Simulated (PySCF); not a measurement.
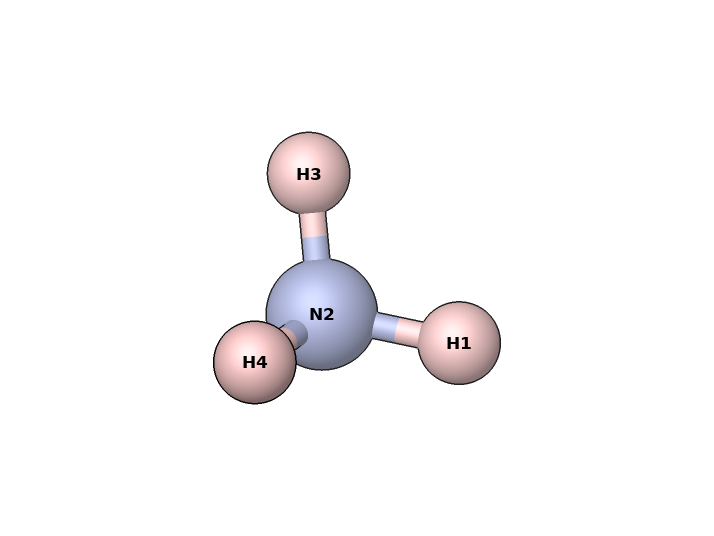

Atoms carry their numbers in the input. The computed structure is the end point of a PBE0-D4/def2-TZVP optimisation. No frequency run is at hand to confirm it as a minimum.

List the bonds and their lengths.

| bond | length (Å) |
| --- | --- |
| H1–N2 | 1.013 |
| N2–H3 | 1.012 |
| N2–H4 | 1.013 |

A run of the PBE0-D4/def2-TZVP relaxation behind this (4 atoms in its input) took 3.2 s on 4 threads of Arm Neoverse V1. The host was shared with other jobs, which can slow a run.
